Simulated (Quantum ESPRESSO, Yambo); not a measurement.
# SnS2 (1T monolayer): a self-consistent loop beyond G0W0, cycle by cycle, part 2 of 2

Wanted: G0W0 and self-consistent gaps of SnS2 (1T monolayer).

Quantum ESPRESSO 7.5 and Yambo 5.3.0; PBE and many-body steps on it, plane waves. Known limits of the many-body steps: not at the basis limit; no spin-orbit coupling.

So far. Step 4 (G0W0): The gap on the mesh goes from 1.56 eV to 3.14 eV, a correction of +1.57 eV. Step 5 (evGW0, cycle 1): Against G0W0 in Yambo (6×6×1 mesh, 83 bands, screening to 95.2 eV, Godby-Needs plasmon pole), the gap moves by +0.190 eV.

### Step 6. evGW0, cycle 2

Level of this step: evGW0 on PBE, plane waves, norm-conserving pseudopotentials (Yambo).

The corrected levels of the last cycle go back in.

File gw4.in:

```
HF_and_locXC
gw0
dyson
ppa
em1d
rim_cut
rim_w
RandQpts= 3000000
RandGvec= 100 RL
CUTGeo= "slab z"
RandGvecW= 9 RL
EXXRLvcs= 84 Ry
VXCRLvcs= 336 Ry
Chimod= "HARTREE"
% BndsRnXp
 1 | 83 |
%
NGsBlkXp= 7 Ry
% LongDrXp
 1 | 1 | 0 |
%
% GbndRnge
 1 | 83 |
%
DysSolver= "n"
ExtendOut
PPAPntXp= 27.21138 eV
% QPkrange
 1 | 7 | 10 | 22 |
%
GfnQPdb= "E < ./gw3_fix/ndb.QP"
```

Command:

```sh
$ OMP_NUM_THREADS=2 mpirun -n 4 yambo -F gw4.in -J gw4,gw1_W -C gw4 > gw4.log
```

What it wrote:

```text
 Yambo, version 5.3.0

 [02] CORE Variables Setup
 =========================

  [... cell, symmetries and grids as in the set-up ...]

  [02.05] Energies & Occupations
  ==============================

  [X] === General ===
  [X] Electronic Temperature                        :  0.000000  0.000000 [eV K]
  [X] Bosonic    Temperature                        :  0.000000  0.000000 [eV K]
  [X] Finite Temperature mode                       : no
  [X] El. density                                   :  0.19067E+24 [cm-3]
[...]
Sx RL components                                 :  15665

  QP @ state[ 1 ] K range                          :   1   7
  QP @ state[ 1 ] b range                          :  10  22
  GF energies kind                                 : Perdew, Burke & Ernzerhof(X)+Perdew, Burke & Ernzerhof(C)+ E < ./gw2/ndb.QP + @E Fit+ E < ./gw3_fix/
  GF WF`s kind                                     : Perdew, Burke & Ernzerhof(X)+Perdew, Burke & Ernzerhof(C)
  Xs energies kind                                 : Perdew, Burke & Ernzerhof(X)+Perdew, Burke & Ernzerhof(C)
  Xs WF`s kind                                     : Perdew, Burke & Ernzerhof(X)+Perdew, Burke & Ernzerhof(C)

 [16] Game Over & Game summary
```

This step gave:

- quasiparticle gap on the mesh: 3.348 eV
- gap of the density functional on the mesh: 1.563 eV
- k of the valence top: 0, 0.1667, 0
- k of the conduction bottom: 0, -0.5, 0
- least direct quasiparticle gap on the computed points: 3.642 eV

Against the cycle before, the gap moves by +0.022 eV.

The program's own table gives 3.678 eV, which is too large where the input levels are shifted: this version takes Σc at the unshifted level E₀, yet steps from the shifted one. The value above is the Newton step from E₀, E₀ + Z(Σc + Σx − Vxc), rebuilt from the printed columns.

### Step 7. evGW0, cycle 3

gw5.in, as its differences from gw4.in of step 6:

```diff
@@ -30,2 +30,2 @@
 %
-GfnQPdb= "E < ./gw3_fix/ndb.QP"
+GfnQPdb= "E < ./gw4_fix/ndb.QP"
```

Command:

```sh
$ OMP_NUM_THREADS=2 mpirun -n 4 yambo -F gw5.in -J gw5,gw1_W -C gw5 > gw5.log
```

What it wrote:

```text
 Yambo, version 5.3.0

 [02] CORE Variables Setup
 =========================

  [... cell, symmetries and grids as in the set-up ...]

  [02.05] Energies & Occupations
  ==============================

  [X] === General ===
  [X] Electronic Temperature                        :  0.000000  0.000000 [eV K]
  [X] Bosonic    Temperature                        :  0.000000  0.000000 [eV K]
  [X] Finite Temperature mode                       : no
  [X] El. density                                   :  0.19067E+24 [cm-3]
[...]
Sx RL components                                 :  15665

  QP @ state[ 1 ] K range                          :   1   7
  QP @ state[ 1 ] b range                          :  10  22
  GF energies kind                                 : Perdew, Burke & Ernzerhof(X)+Perdew, Burke & Ernzerhof(C)+ E < ./gw2/ndb.QP + @E Fit+ E < ./gw3_fix/
  GF WF`s kind                                     : Perdew, Burke & Ernzerhof(X)+Perdew, Burke & Ernzerhof(C)
  Xs energies kind                                 : Perdew, Burke & Ernzerhof(X)+Perdew, Burke & Ernzerhof(C)
  Xs WF`s kind                                     : Perdew, Burke & Ernzerhof(X)+Perdew, Burke & Ernzerhof(C)

 [16] Game Over & Game summary
```

This step gave:

* quasiparticle gap on the mesh: 3.351 eV
* gap of the density functional on the mesh: 1.563 eV
* k of the valence top: 0, 0.1667, 0
* k of the conduction bottom: 0, -0.5, 0
* least direct quasiparticle gap on the computed points: 3.645 eV

Against the cycle before, the gap moves by +0.003 eV.

The program's own table gives 3.685 eV, which is too large where the input levels are shifted: this version takes Σc at the unshifted level E₀, yet steps from the shifted one. The value above is the Newton step from E₀, E₀ + Z(Σc + Σx − Vxc), rebuilt from the printed columns.

### Step 8. evGW, cycle 1

This step: evGW on PBE, plane waves, norm-conserving pseudopotentials.

gw6.in, as its differences from gw5.in of step 7:

```diff
@@ -30,2 +30,3 @@
 %
-GfnQPdb= "E < ./gw4_fix/ndb.QP"
+GfnQPdb= "E < ./gw2/ndb.QP"
+XfnQPdb= "E < ./gw2/ndb.QP"
```

Command:

```sh
$ OMP_NUM_THREADS=2 mpirun -n 4 yambo -F gw6.in -J gw6 -C gw6 > gw6.log
```

What it wrote:

```text
 Yambo, version 5.3.0

 [02] CORE Variables Setup
 =========================

  [... cell, symmetries and grids as in the set-up ...]

  [02.05] Energies & Occupations
  ==============================

  [X] === General ===
  [X] Electronic Temperature                        :  0.000000  0.000000 [eV K]
  [X] Bosonic    Temperature                        :  0.000000  0.000000 [eV K]
  [X] Finite Temperature mode                       : no
  [X] El. density                                   :  0.19067E+24 [cm-3]
[...]
Sx RL components                                 :  15665

  QP @ state[ 1 ] K range                          :   1   7
  QP @ state[ 1 ] b range                          :  10  22
  GF energies kind                                 : Perdew, Burke & Ernzerhof(X)+Perdew, Burke & Ernzerhof(C)+ E < ./gw2/ndb.QP + @E Fit
  GF WF`s kind                                     : Perdew, Burke & Ernzerhof(X)+Perdew, Burke & Ernzerhof(C)
  Xs energies kind                                 : Perdew, Burke & Ernzerhof(X)+Perdew, Burke & Ernzerhof(C)
  Xs WF`s kind                                     : Perdew, Burke & Ernzerhof(X)+Perdew, Burke & Ernzerhof(C)

 [18] Game Over & Game summary
```

Numbers from this step:

| Item | Value |
| --- | --- |
| quasiparticle gap on the mesh | 3.574 eV |
| gap of the density functional on the mesh | 1.563 eV |
| k of the valence top | 0, 0.1667, 0 |
| k of the conduction bottom | 0, -0.5, 0 |
| least direct quasiparticle gap on the computed points | 3.874 eV |

Against G0W0 in Yambo (6×6×1 mesh, 83 bands, screening to 95.2 eV, Godby-Needs plasmon pole), the gap moves by +0.438 eV.

The program's own table gives 3.838 eV, which is too large where the input levels are shifted: this version takes Σc at the unshifted level E₀, yet steps from the shifted one. The value above is the Newton step from E₀, E₀ + Z(Σc + Σx − Vxc), rebuilt from the printed columns.

### Step 9. evGW, cycle 2

gw7.in, as its differences from gw6.in of step 8:

```diff
@@ -30,3 +30,3 @@
 %
-GfnQPdb= "E < ./gw2/ndb.QP"
-XfnQPdb= "E < ./gw2/ndb.QP"
+GfnQPdb= "E < ./gw6_fix/ndb.QP"
+XfnQPdb= "E < ./gw6_fix/ndb.QP"
```

Command:

```sh
$ OMP_NUM_THREADS=2 mpirun -n 4 yambo -F gw7.in -J gw7 -C gw7 > gw7.log
```

What it wrote:

```text
 Yambo, version 5.3.0

 [02] CORE Variables Setup
 =========================

  [... cell, symmetries and grids as in the set-up ...]

  [02.05] Energies & Occupations
  ==============================

  [X] === General ===
  [X] Electronic Temperature                        :  0.000000  0.000000 [eV K]
  [X] Bosonic    Temperature                        :  0.000000  0.000000 [eV K]
  [X] Finite Temperature mode                       : no
  [X] El. density                                   :  0.19067E+24 [cm-3]
[...]
Sx RL components                                 :  15665

  QP @ state[ 1 ] K range                          :   1   7
  QP @ state[ 1 ] b range                          :  10  22
  GF energies kind                                 : Perdew, Burke & Ernzerhof(X)+Perdew, Burke & Ernzerhof(C)+ E < ./gw2/ndb.QP + @E Fit+ E < ./gw6_fix/
  GF WF`s kind                                     : Perdew, Burke & Ernzerhof(X)+Perdew, Burke & Ernzerhof(C)
  Xs energies kind                                 : Perdew, Burke & Ernzerhof(X)+Perdew, Burke & Ernzerhof(C)
  Xs WF`s kind                                     : Perdew, Burke & Ernzerhof(X)+Perdew, Burke & Ernzerhof(C)

 [18] Game Over & Game summary
```

Numbers from this step:

* quasiparticle gap on the mesh: 3.695 eV
* gap of the density functional on the mesh: 1.563 eV
* k of the valence top: 0, 0.1667, 0
* k of the conduction bottom: 0, -0.5, 0
* least direct quasiparticle gap on the computed points: 4.000 eV

Against the cycle before, the gap moves by +0.121 eV.

The program's own table gives 4.010 eV, which is too large where the input levels are shifted: this version takes Σc at the unshifted level E₀, yet steps from the shifted one. The value above is the Newton step from E₀, E₀ + Z(Σc + Σx − Vxc), rebuilt from the printed columns.

### Step 10. evGW, cycle 3

gw8.in, as its differences from gw7.in of step 9:

```diff
@@ -30,3 +30,3 @@
 %
-GfnQPdb= "E < ./gw6_fix/ndb.QP"
-XfnQPdb= "E < ./gw6_fix/ndb.QP"
+GfnQPdb= "E < ./gw7_fix/ndb.QP"
+XfnQPdb= "E < ./gw7_fix/ndb.QP"
```

Command:

```sh
$ OMP_NUM_THREADS=2 mpirun -n 4 yambo -F gw8.in -J gw8 -C gw8 > gw8.log
```

What it wrote:

```text
 Yambo, version 5.3.0

 [02] CORE Variables Setup
 =========================

  [... cell, symmetries and grids as in the set-up ...]

  [02.05] Energies & Occupations
  ==============================

  [X] === General ===
  [X] Electronic Temperature                        :  0.000000  0.000000 [eV K]
  [X] Bosonic    Temperature                        :  0.000000  0.000000 [eV K]
  [X] Finite Temperature mode                       : no
  [X] El. density                                   :  0.19067E+24 [cm-3]
[...]
Sx RL components                                 :  15665

  QP @ state[ 1 ] K range                          :   1   7
  QP @ state[ 1 ] b range                          :  10  22
  GF energies kind                                 : Perdew, Burke & Ernzerhof(X)+Perdew, Burke & Ernzerhof(C)+ E < ./gw2/ndb.QP + @E Fit+ E < ./gw6_fix/
  GF WF`s kind                                     : Perdew, Burke & Ernzerhof(X)+Perdew, Burke & Ernzerhof(C)
  Xs energies kind                                 : Perdew, Burke & Ernzerhof(X)+Perdew, Burke & Ernzerhof(C)
  Xs WF`s kind                                     : Perdew, Burke & Ernzerhof(X)+Perdew, Burke & Ernzerhof(C)

 [18] Game Over & Game summary
```

This step gave:

```
quasiparticle gap on the mesh                         : 3.731 eV
gap of the density functional on the mesh             : 1.563 eV
k of the valence top                                  : 0, 0.1667, 0
k of the conduction bottom                            : 0, -0.5, 0
least direct quasiparticle gap on the computed points : 4.037 eV
```

Against the cycle before, the gap moves by +0.036 eV.

The program's own table gives 4.057 eV, which is too large where the input levels are shifted: this version takes Σc at the unshifted level E₀, yet steps from the shifted one. The value above is the Newton step from E₀, E₀ + Z(Σc + Σx − Vxc), rebuilt from the printed columns.

### Step 11. evGW, cycle 4

gw9.in, as its differences from gw8.in of step 10:

```diff
@@ -30,3 +30,3 @@
 %
-GfnQPdb= "E < ./gw7_fix/ndb.QP"
-XfnQPdb= "E < ./gw7_fix/ndb.QP"
+GfnQPdb= "E < ./gw8_fix/ndb.QP"
+XfnQPdb= "E < ./gw8_fix/ndb.QP"
```

Command:

```sh
$ OMP_NUM_THREADS=2 mpirun -n 4 yambo -F gw9.in -J gw9 -C gw9 > gw9.log
```

What it wrote:

```text
 Yambo, version 5.3.0

 [02] CORE Variables Setup
 =========================

  [... cell, symmetries and grids as in the set-up ...]

  [02.05] Energies & Occupations
  ==============================

  [X] === General ===
  [X] Electronic Temperature                        :  0.000000  0.000000 [eV K]
  [X] Bosonic    Temperature                        :  0.000000  0.000000 [eV K]
  [X] Finite Temperature mode                       : no
  [X] El. density                                   :  0.19067E+24 [cm-3]
[...]
Sx RL components                                 :  15665

  QP @ state[ 1 ] K range                          :   1   7
  QP @ state[ 1 ] b range                          :  10  22
  GF energies kind                                 : Perdew, Burke & Ernzerhof(X)+Perdew, Burke & Ernzerhof(C)+ E < ./gw2/ndb.QP + @E Fit+ E < ./gw6_fix/
  GF WF`s kind                                     : Perdew, Burke & Ernzerhof(X)+Perdew, Burke & Ernzerhof(C)
  Xs energies kind                                 : Perdew, Burke & Ernzerhof(X)+Perdew, Burke & Ernzerhof(C)
  Xs WF`s kind                                     : Perdew, Burke & Ernzerhof(X)+Perdew, Burke & Ernzerhof(C)

 [18] Game Over & Game summary
```

This step gave:

| Item | Value |
| --- | --- |
| quasiparticle gap on the mesh | 3.742 eV |
| gap of the density functional on the mesh | 1.563 eV |
| k of the valence top | 0, 0.1667, 0 |
| k of the conduction bottom | 0, -0.5, 0 |
| least direct quasiparticle gap on the computed points | 4.048 eV |

Against the cycle before, the gap moves by +0.011 eV.

The program's own table gives 4.072 eV, which is too large where the input levels are shifted: this version takes Σc at the unshifted level E₀, yet steps from the shifted one. The value above is the Newton step from E₀, E₀ + Z(Σc + Σx − Vxc), rebuilt from the printed columns.

### Step 12. evGW, cycle 5

gw10.in, as its differences from gw9.in of step 11:

```diff
@@ -30,3 +30,3 @@
 %
-GfnQPdb= "E < ./gw8_fix/ndb.QP"
-XfnQPdb= "E < ./gw8_fix/ndb.QP"
+GfnQPdb= "E < ./gw9_fix/ndb.QP"
+XfnQPdb= "E < ./gw9_fix/ndb.QP"
```

Command:

```sh
$ OMP_NUM_THREADS=2 mpirun -n 4 yambo -F gw10.in -J gw10 -C gw10 > gw10.log
```

What it wrote:

```text
 Yambo, version 5.3.0

 [02] CORE Variables Setup
 =========================

  [... cell, symmetries and grids as in the set-up ...]

  [02.05] Energies & Occupations
  ==============================

  [X] === General ===
  [X] Electronic Temperature                        :  0.000000  0.000000 [eV K]
  [X] Bosonic    Temperature                        :  0.000000  0.000000 [eV K]
  [X] Finite Temperature mode                       : no
  [X] El. density                                   :  0.19067E+24 [cm-3]
[...]
Sx RL components                                 :  15665

  QP @ state[ 1 ] K range                          :   1   7
  QP @ state[ 1 ] b range                          :  10  22
  GF energies kind                                 : Perdew, Burke & Ernzerhof(X)+Perdew, Burke & Ernzerhof(C)+ E < ./gw2/ndb.QP + @E Fit+ E < ./gw6_fix/
  GF WF`s kind                                     : Perdew, Burke & Ernzerhof(X)+Perdew, Burke & Ernzerhof(C)
  Xs energies kind                                 : Perdew, Burke & Ernzerhof(X)+Perdew, Burke & Ernzerhof(C)
  Xs WF`s kind                                     : Perdew, Burke & Ernzerhof(X)+Perdew, Burke & Ernzerhof(C)

 [18] Game Over & Game summary
```

Numbers from this step:

| Property | Result |
| --- | --- |
| quasiparticle gap on the mesh | 3.744 eV |
| gap of the density functional on the mesh | 1.563 eV |
| k of the valence top | 0, 0.1667, 0 |
| k of the conduction bottom | 0, -0.5, 0 |
| least direct quasiparticle gap on the computed points | 4.051 eV |

Against the cycle before, the gap moves by +0.002 eV.

The program's own table gives 4.076 eV, which is too large where the input levels are shifted: this version takes Σc at the unshifted level E₀, yet steps from the shifted one. The value above is the Newton step from E₀, E₀ + Z(Σc + Σx − Vxc), rebuilt from the printed columns.

### Step 13. Side by side

| run | mesh | bands | screening cutoff (eV) | DFT gap (eV) | gap on the mesh (eV) | direct (eV) |
| --- | --- | --- | --- | --- | --- | --- |
| G0W0 | 6×6×1 | 83 | 95.2 | 1.563 | 3.135 | 3.421 |
| evGW0, cycle 1 | 6×6×1 | 83 | 95.2 | 1.563 | 3.326 | 3.619 |
| evGW0, cycle 2 | 6×6×1 | 83 | 95.2 | 1.563 | 3.348 | 3.642 |
| evGW0, cycle 3 | 6×6×1 | 83 | 95.2 | 1.563 | 3.351 | 3.645 |
| evGW, cycle 1 | 6×6×1 | 83 | 95.2 | 1.563 | 3.574 | 3.874 |
| evGW, cycle 2 | 6×6×1 | 83 | 95.2 | 1.563 | 3.695 | 4.000 |
| evGW, cycle 3 | 6×6×1 | 83 | 95.2 | 1.563 | 3.731 | 4.037 |
| evGW, cycle 4 | 6×6×1 | 83 | 95.2 | 1.563 | 3.742 | 4.048 |
| evGW, cycle 5 | 6×6×1 | 83 | 95.2 | 1.563 | 3.744 | 4.051 |

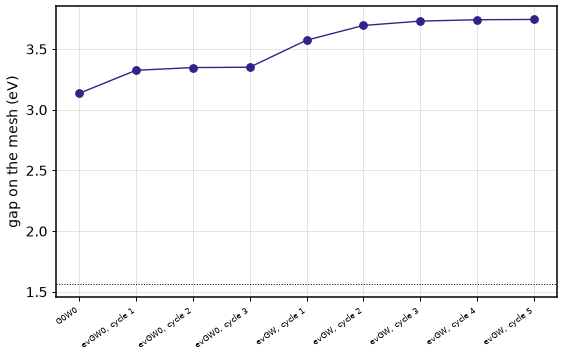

The gap through the cycles; the dotted line is the starting gap.

### Step 14. Results

```yaml
g0w0: 3.135 eV
evgw0_cycle_1: 3.326 eV
evgw0_cycle_2: 3.348 eV
evgw0_cycle_3: 3.351 eV
evgw_cycle_1: 3.574 eV
evgw_cycle_2: 3.695 eV
evgw_cycle_3: 3.731 eV
evgw_cycle_4: 3.742 eV
evgw_cycle_5: 3.744 eV
known_limits: not at the basis limit; no spin-orbit coupling
```

evGW0 ends at 3.35 eV, +0.22 eV from G0W0, after 3 cycles; the last moved the gap by 0.003 eV. evGW ends at 3.74 eV, +0.61 eV from G0W0, after 5 cycles; the last moved the gap by 0.002 eV. Bands and cutoff are finite, so the gap is not at the basis limit. The miss can reach some tenths of an eV and take either sign; the mesh is an error of its own. The many-body steps are scalar-relativistic: spin-orbit coupling is not in them.

[Paths, hosts, dates, memory and timing lines, banners, echoed tables and standing remarks are left out of the program output.]

[Logs are printed without paths, hosts, clocks, repeated set-up lines and the standing remarks that a program may print on its own settings, such as how far it seeks lower states.]

[Runs of the session that timed out or met a known fault of the program may be left out.]

[Hosts, paths, dates, database ids (printed as entryN), source tags and the programs' standing remarks are cut or masked in the printed files.]
